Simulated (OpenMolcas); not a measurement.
**Run report: Pr³⁺ complex, multiconfigurational calculation**

System: Pr³⁺ with 6 ligands (F; octahedron, 2.3 Å), neutralised by 6 outer point charges of +0.5 e, whose field is part of the energies.
Method: state-averaged CASSCF, active space 2 electrons in the shell 4f, basis ANO-RCC-VDZP on the metal and ANO-RCC-VDZP on the ligands, DKH2 scalar Hamiltonian, spin-orbit coupling by RASSI with atomic mean-field integrals (OpenMolcas).

### Input
```
&GATEWAY
Coord
7

Pr 0.0 0.0 0.0
F 2.300000 0.000000 0.000000
F 0.000000 2.300000 0.000000
F -2.300000 0.000000 0.000000
F 0.000000 -2.300000 0.000000
F 0.000000 0.000000 2.300000
F 0.000000 0.000000 -2.300000
Basis=Pr.ANO-RCC-VDZP,F.ANO-RCC-VDZP
Group=XYZ
NoMove
AngMom=0.0 0.0 0.0
AMFI
RICD
XField
3 Angstrom 0
4.700000 0.000000 0.000000 0.500000
0.000000 4.700000 0.000000 0.500000
0.000000 0.000000 4.700000 0.500000
&SEWARD
&RASSCF
FileOrb=start.orb
Symmetry=1
Spin=3
nActEl=2 0 0
Inactive=30 27
Ras2=0 7
CIRoot=21 21 1
SDav=21
CIMx=300
Iter=150 100
PrWF=0.3
OrbListing=Nothing
MaxOrb=0
LevShft=1.0
>>> COPY $Project.JobIph JOB001
&RASSCF
FileOrb=start.orb
Symmetry=1
Spin=1
nActEl=2 0 0
Inactive=30 27
Ras2=0 7
CIRoot=28 28 1
SDav=28
CIMx=300
Iter=150 100
PrWF=0.3
OrbListing=Nothing
MaxOrb=0
CIOnly
LevShft=1.0
>>> COPY $Project.JobIph JOB002
&RASSI
NrOfJobIphs=2 21 27
1 2 3 4 5 6 7 8 9 10 11 12 13 14 15 16 17 18 19 20 21
1 2 3 4 5 6 7 8 9 10 11 12 13 14 15 16 17 18 19 20 21 22 23 24 25 26 27
IphNames
JOB001
JOB002
EJob
SpinOrbit
DIPRint=1.0
SOCoupling=1000.0
Subsets=2
Property=9
'ANGMOM' 1 'ANGMOM' 2 'ANGMOM' 3 'MLTPL  1' 1 'MLTPL  1' 2 'MLTPL  1' 3
'AMFI' 1 'AMFI' 2 'AMFI' 3
SOProperty=3
'ANGMOM' 1 'ANGMOM' 2 'ANGMOM' 3
```

The file start.orb holds starting orbitals from an earlier step. A driver script formed the levels outside the program, from RASSI's spin-orbit matrix and the active-space energies, averaged over the components of each term or state.

Hardware: 1 thread of Intel Xeon @ 2.50GHz (Skylake/Cascade Lake), 16 GiB of memory available, shared host.

Run as:
```bash
OMP_NUM_THREADS=1 MOLCAS_MEM=2457 MOLCAS_PROJECT=a pymolcas a.inp > a.log  # once for each step of the input, in one work folder
```

### The program's output (extracts)
```
--- SEWARD ---
Basis set label: PR.ANO-RCC...7S6P4D2F1G.

      Electronic valence basis set:
      ------------------
      Associated Effective Charge  59.000000 au
      Associated Actual Charge     59.000000 au
      Nuclear Model: Point charge

      Shell  nPrim  nBasis  Cartesian Spherical Contaminant
         s      25       7        X
         p      22       6        X
         d      15       4                 X
         f      11       2                 X
         g       4       1                 X
                  Relativistic Douglas-Kroll-Hess integrals:
                    - DKH order of Hamiltonian: 2
                    - DKH order of Properties : 0
                  Atomic mean-field integrals
--- RASSCF ---
Wave function specifications:
      -----------------------------

      Number of closed shell electrons         114
      Number of electrons in active shells       2
      Max number of holes in RAS1 space          0
      Max nr of electrons in RAS3 space          0
      Number of inactive orbitals               57
      Number of active orbitals                  7
      Number of secondary orbitals              88
      Spin quantum number                      1.0
      State symmetry                             1
Orbital specifications:
      -----------------------

      Symmetry species                           1   2
                                                ag  au
      Frozen orbitals                            0   0
      Inactive orbitals                         30  27
      Active orbitals                            0   7
      RAS1 orbitals                              0   0
      RAS2 orbitals                              0   7
      RAS3 orbitals                              0   0
      Secondary orbitals                        48  40
      Deleted orbitals                           0   0
      Number of basis functions                 78  74
      Number of CSFs                            21
      Number of root(s) required                21
      Iter CI   SX   CI       RASSCF       Energy    max ROT     max BLB   max BLB  Level Ln srch  Step   QN
          iter iter root      energy       change     param      element    value   shift minimum  type update
 Nr of preliminary CI iterations:   1
      Total energies have been shifted. Add                -9000.00 au
        1   1   10    0  -827.53359605    0.00E+00  -5.84E-02   25  67 2 -3.34E-01*  0.76   0.00    SX    NO
        2   1    9    0  -828.32109247   -7.87E-01* -2.98E-02   30  33 1  1.14E-01*  0.94   0.00    SX    NO
        3   1    9    0  -828.37261741   -5.15E-02*  1.47E-02   30  33 1  5.71E-02*  0.97   0.00    SX    NO
        4   1    8    0  -828.38390793   -1.13E-02* -8.53E-03   30  33 1  3.33E-02*  0.99   0.00    SX    NO
        5   1    8    0  -828.38753924   -3.63E-03*  1.11E-02   30  33 1  1.93E-02*  0.99   2.40    LS   YES
        6   1    8    0  -828.38940979   -1.87E-03* -1.49E-03   15  42 2 -4.55E-03*  1.00   1.07    QN   YES
        7   1    7    0  -828.38958001   -1.70E-04* -1.27E-03   15  42 2 -2.79E-03*  1.00   1.86    LS   YES
        8   1    7    0  -828.38962651   -4.65E-05*  6.27E-04   30  33 1 -1.66E-03*  1.00   1.01    QN   YES
        9   1    7    0  -828.38964752   -2.10E-05*  3.69E-04   15  42 2 -8.78E-04*  1.00   1.59    LS   YES
       10   1    7    0  -828.38965088   -3.35E-06* -3.26E-04   24  66 2  1.04E-03*  1.00   1.00    QN   YES
       11   1    7    0  -828.38965549   -4.62E-06* -2.95E-04   24  66 2  4.59E-04*  1.00   1.90    LS   YES
       12   1    6    0  -828.38965684   -1.35E-06*  7.06E-05    9  47 2  3.81E-04*  1.00   1.01    QN   YES
       13   1    6    0  -828.38965725   -4.07E-07*  3.91E-05   10  42 2  9.09E-05   1.00   1.55    LS   YES
       14   1    6    0  -828.38965731   -6.09E-08* -4.07E-05    9  47 2 -1.44E-04*  1.00   1.00    QN   YES
       15   1    5    0  -828.38965736   -5.16E-08*  1.21E-05    9  47 2 -3.72E-05   1.00   1.35    QN   YES
       16   1    5    0  -828.38965737   -8.39E-09  -5.50E-06   30  33 1  1.25E-05   1.00   1.36    QN   YES
      Convergence after 16 iterations
       17   1    5    0  -828.38965737   -2.08E-09  -5.50E-06    9  47 2  6.73E-06   1.00   1.36    QN   YES
      Natural orbitals and occupation numbers for root  1
      sym 2:   0.605590   0.359703   0.034707   0.034707   0.359703   0.605590   0.000000
      Natural orbitals and occupation numbers for root  2
      sym 2:   0.602719   0.032413   0.364868   0.602719   0.364868   0.000000   0.032413
      Natural orbitals and occupation numbers for root  3
      sym 2:   0.044278  -0.000000   0.339579   0.616143   0.616143   0.339579   0.044278
::    RASSCF root number  1 Total energy:  -9828.41932133
::    RASSCF root number  2 Total energy:  -9828.41932133
::    RASSCF root number  3 Total energy:  -9828.41932133
::    RASSCF root number  4 Total energy:  -9828.41679284
::    RASSCF root number  5 Total energy:  -9828.41679284
::    RASSCF root number  6 Total energy:  -9828.41679284
::    RASSCF root number  7 Total energy:  -9828.41522303
::    RASSCF root number  8 Total energy:  -9828.41522303
::    RASSCF root number  9 Total energy:  -9828.41490483
::    RASSCF root number 10 Total energy:  -9828.41490483
::    RASSCF root number 11 Total energy:  -9828.41490483
::    RASSCF root number 12 Total energy:  -9828.39062303
::    RASSCF root number 13 Total energy:  -9828.39062303
::    RASSCF root number 14 Total energy:  -9828.39062303
::    RASSCF root number 15 Total energy:  -9828.38896234
::    RASSCF root number 16 Total energy:  -9828.38896234
::    RASSCF root number 17 Total energy:  -9828.38896234
::    RASSCF root number 18 Total energy:  -9828.38750286
::    RASSCF root number 19 Total energy:  -9828.29101425
::    RASSCF root number 20 Total energy:  -9828.29101425
::    RASSCF root number 21 Total energy:  -9828.29101425
--- RASSCF ---
Wave function specifications:
      -----------------------------

      Number of closed shell electrons         114
      Number of electrons in active shells       2
      Max number of holes in RAS1 space          0
      Max nr of electrons in RAS3 space          0
      Number of inactive orbitals               57
      Number of active orbitals                  7
      Number of secondary orbitals              88
      Spin quantum number                      0.0
      State symmetry                             1
Orbital specifications:
      -----------------------

      Symmetry species                           1   2
                                                ag  au
      Frozen orbitals                            0   0
      Inactive orbitals                         30  27
      Active orbitals                            0   7
      RAS1 orbitals                              0   0
      RAS2 orbitals                              0   7
      RAS3 orbitals                              0   0
      Secondary orbitals                        48  40
      Deleted orbitals                           0   0
      Number of basis functions                 78  74
      Number of CSFs                            28
      Number of root(s) required                28
      Iter CI   SX   CI       RASSCF       Energy    max ROT     max BLB   max BLB  Level Ln srch  Step   QN
          iter iter root      energy       change     param      element    value   shift minimum  type update
 Nr of preliminary CI iterations:   1
        1   1    0    0 -9828.32648576    0.00E+00   0.00E+00   29  36 2 -4.30E-03*  0.00   0.00    SX    NO
      Natural orbitals and occupation numbers for root  1
      sym 2:   0.098515   0.000000   0.032161   0.670393   0.976497   0.085956   0.136477
      Natural orbitals and occupation numbers for root  2
      sym 2:   0.488335  -0.000000   0.076090   0.147782   0.180655   1.067434   0.039704
      Natural orbitals and occupation numbers for root  3
      sym 2:   0.249683   0.500664   0.249653   0.249653   0.500664   0.249683   0.000000
::    RASSCF root number  1 Total energy:  -9828.38750771
::    RASSCF root number  2 Total energy:  -9828.38750771
::    RASSCF root number  3 Total energy:  -9828.38721778
::    RASSCF root number  4 Total energy:  -9828.38721778
::    RASSCF root number  5 Total energy:  -9828.38721778
::    RASSCF root number  6 Total energy:  -9828.38702345
::    RASSCF root number  7 Total energy:  -9828.38380083
::    RASSCF root number  8 Total energy:  -9828.38380083
::    RASSCF root number  9 Total energy:  -9828.38380083
::    RASSCF root number 10 Total energy:  -9828.32391461
::    RASSCF root number 11 Total energy:  -9828.32391461
::    RASSCF root number 12 Total energy:  -9828.32391461
::    RASSCF root number 13 Total energy:  -9828.31921634
::    RASSCF root number 14 Total energy:  -9828.31921634
::    RASSCF root number 15 Total energy:  -9828.30478697
::    RASSCF root number 16 Total energy:  -9828.30409941
::    RASSCF root number 17 Total energy:  -9828.30409941
::    RASSCF root number 18 Total energy:  -9828.30409941
::    RASSCF root number 19 Total energy:  -9828.30326164
::    RASSCF root number 20 Total energy:  -9828.30326164
::    RASSCF root number 21 Total energy:  -9828.30326164
::    RASSCF root number 22 Total energy:  -9828.30036853
::    RASSCF root number 23 Total energy:  -9828.29871913
::    RASSCF root number 24 Total energy:  -9828.29871913
::    RASSCF root number 25 Total energy:  -9828.29871913
::    RASSCF root number 26 Total energy:  -9828.29806813
::    RASSCF root number 27 Total energy:  -9828.29806813
::    RASSCF root number 28 Total energy:  -9828.13679794
--- RASSI ---
SPIN-FREE ENERGIES:
  (Shifted by EMIN (a.u.) =      -9828.4193213304)

 SF State       Relative EMIN(au)   Rel lowest level(eV)    D:o, cm**(-1)

     1             0.0000000000        0.0000000000              0.0000
     2             0.0000000000        0.0000000000              0.0000
     3             0.0000000000        0.0000000000              0.0000
     4             0.0025284908        0.0688037394            554.9396
     5             0.0025284908        0.0688037394            554.9396
     6             0.0025284908        0.0688037394            554.9396
     7             0.0040983016        0.1115204674            899.4732
     8             0.0040983016        0.1115204674            899.4732
     9             0.0044164994        0.1201790700            969.3096
    10             0.0044164994        0.1201790700            969.3096
    11             0.0044164994        0.1201790700            969.3096
    12             0.0286983025        0.7809205937           6298.5494
    13             0.0286983025        0.7809205937           6298.5494
    14             0.0286983025        0.7809205937           6298.5494
    15             0.0303589876        0.8261101375           6663.0276
    16             0.0303589876        0.8261101375           6663.0276
    17             0.0303589876        0.8261101375           6663.0276
    22             0.0318136229        0.8656927808           6982.2832
    23             0.0318136229        0.8656927808           6982.2832
    18             0.0318184732        0.8658247645           6983.3477
    24             0.0321035595        0.8735823582           7045.9169
    25             0.0321035595        0.8735823582           7045.9169
    26             0.0321035595        0.8735823582           7045.9169
    27             0.0322978838        0.8788701900           7088.5661
    28             0.0355205101        0.9665623213           7795.8509
    29             0.0355205101        0.9665623213           7795.8509
    30             0.0355205101        0.9665623213           7795.8509
    31             0.0954067290        2.5961493529          20939.3567
    32             0.0954067290        2.5961493529          20939.3567
    33             0.0954067290        2.5961493529          20939.3567
    34             0.1001049990        2.7239957932          21970.5078
    35             0.1001049990        2.7239957932          21970.5078
    36             0.1145343660        3.1166388703          25137.3877
    37             0.1152219204        3.1353481796          25288.2885
    38             0.1152219204        3.1353481796          25288.2885
    39             0.1152219204        3.1353481796          25288.2885
    40             0.1160596981        3.1581452726          25472.1595
    41             0.1160596981        3.1581452726          25472.1595
    42             0.1160596981        3.1581452726          25472.1595
    43             0.1189528044        3.2368707044          26107.1229
Eigenvalues of complex Hamiltonian:
   -----------------------------------
  (Shifted by EMIN (a.u.) =      -9828.4193213304)

 SO State       Relative EMIN(au)   Rel lowest level(eV)    D:o, cm**(-1)

     1            -0.0119517523        0.0000000000              0.0000
     2            -0.0104701900        0.0403153647            325.1653
     3            -0.0104701900        0.0403153648            325.1653
     4            -0.0104701900        0.0403153645            325.1653
     5            -0.0093381395        0.0711200267            573.6217
     6            -0.0093381395        0.0711200272            573.6217
     7            -0.0077053975        0.1155492006            931.9672
     8            -0.0077053975        0.1155492006            931.9672
     9            -0.0077053975        0.1155492004            931.9672
    10            -0.0004547735        0.3128487302           2523.2952
    11            -0.0004547735        0.3128487301           2523.2952
    12            -0.0004547735        0.3128487300           2523.2952
    13             0.0001489041        0.3292756359           2655.7871
    14             0.0001489041        0.3292756361           2655.7871
    15             0.0001489041        0.3292756357           2655.7871
    16             0.0015692131        0.3679242124           2967.5089
    17             0.0015692131        0.3679242123           2967.5089
    18             0.0022008811        0.3851127730           3106.1440
    19             0.0022008811        0.3851127729           3106.1440
    20             0.0022008811        0.3851127730           3106.1440
    21             0.0097303066        0.5899988777           4758.6619
    22             0.0097303066        0.5899988780           4758.6619
    23             0.0100674994        0.5991743620           4832.6671
    24             0.0100674994        0.5991743617           4832.6671
    25             0.0100674994        0.5991743618           4832.6671
    26             0.0113990654        0.6354081204           5124.9121
    27             0.0125164216        0.6658129315           5370.1435
    28             0.0125164216        0.6658129315           5370.1435
    29             0.0125164216        0.6658129317           5370.1435
    30             0.0129198573        0.6767909749           5458.6873
    31             0.0129198573        0.6767909748           5458.6873
    32             0.0129198573        0.6767909749           5458.6873
    33             0.0131601922        0.6833308221           5511.4348
    34             0.0210124229        0.8970009022           7234.8002
    35             0.0210124228        0.8970009019           7234.8002
    36             0.0216833568        0.9152579447           7382.0532
    37             0.0216833568        0.9152579447           7382.0532
    38             0.0216833568        0.9152579446           7382.0532
    39             0.0269441490        1.0584113930           8536.6636
    40             0.0269441490        1.0584113930           8536.6636
    41             0.0269441490        1.0584113930           8536.6636
Weights of the five most important spin-orbit-free states for each spin-orbit state.

 SO State  Total energy (au)           Spin-free states, spin, and weights
 -------------------------------------------------------------------------------------------------------
    1        -0.011952       3 1.0  0.3252    2 1.0  0.3252    1 1.0  0.3252   27 0.0  0.0231   11 1.0  0.0002
    2        -0.010470       2 1.0  0.2632    3 1.0  0.2610    4 1.0  0.1672    5 1.0  0.1653    7 1.0  0.0890
    3        -0.010470       1 1.0  0.2623    3 1.0  0.2526    4 1.0  0.1697    6 1.0  0.1661    7 1.0  0.0611
    4        -0.010470       1 1.0  0.2619    2 1.0  0.2518    5 1.0  0.1705    6 1.0  0.1664    8 1.0  0.0988
    5        -0.009338       5 1.0  0.3350    6 1.0  0.2441   11 1.0  0.1477    3 1.0  0.0991    9 1.0  0.0555
    6        -0.009338       4 1.0  0.3817    6 1.0  0.1506   10 1.0  0.1279    9 1.0  0.0951    2 1.0  0.0846
    7        -0.007705       8 1.0  0.2888   11 1.0  0.2762   10 1.0  0.1505    9 1.0  0.1291    7 1.0  0.1009
    8        -0.007705       8 1.0  0.2798   11 1.0  0.2756    9 1.0  0.1485   10 1.0  0.1316    7 1.0  0.1099
    9        -0.007705       7 1.0  0.3738    9 1.0  0.2782   10 1.0  0.2736   29 0.0  0.0203    8 1.0  0.0159
   10        -0.000455       5 1.0  0.2307    4 1.0  0.2299    3 1.0  0.2261    2 1.0  0.2077    7 1.0  0.0689
   11        -0.000455       6 1.0  0.2301    2 1.0  0.2267    1 1.0  0.2262    5 1.0  0.2176    8 1.0  0.0748
   12        -0.000455       6 1.0  0.2305    3 1.0  0.2267    4 1.0  0.2178    1 1.0  0.2077    7 1.0  0.0450
```

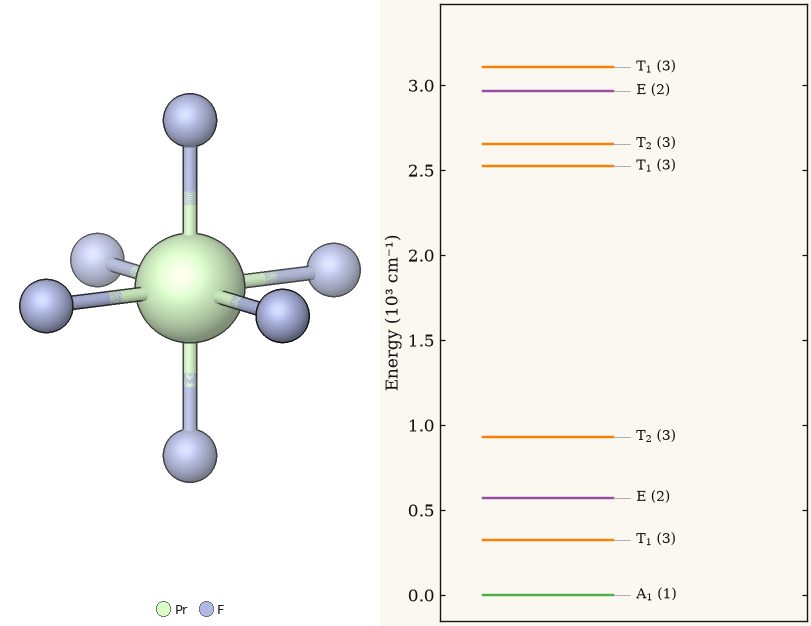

Fig. 1: Pr³⁺ (4f²) with 6 ligands, F⁻, at 2.3 Å (arrangement: octahedron, Oh), neutralised by outer point charges of +0.5 e, and its levels. Labels give the representation in O, Td, D4 or D3 as the site allows (double group for half-integer spin) where it could be assigned and, in brackets, the degeneracy; spin-free states, where drawn, share the zero of the spin-orbit levels. The ground level is A₁, non-degenerate, 98 % from states of spin multiplicity 3 (of the 28 states of multiplicity 1, 27 enter the spin-orbit step), effective J = 4.00, with |mJ| = 0 the largest share (58 %). The next level lies at 325 cm⁻¹ (T₁). The lowest J multiplet spreads over 932 cm⁻¹. The active orbitals hold 99 to 100 % metal character (Löwdin), and the Mulliken charge of the metal is +2.36.

### Summary

- outcome: converged
- energy of the lowest spin-free term: −9828.41932 hartree
- energy of the lowest spin-orbit level: −9828.43127 hartree
- largest spread among components of a term: 0.0 cm⁻¹
- wall time: 30 s

### Notes

Without dynamic correlation the splittings between terms come out too large, often by 20 to 50 %. Caveats: distances are set from ionic radii, not optimised.
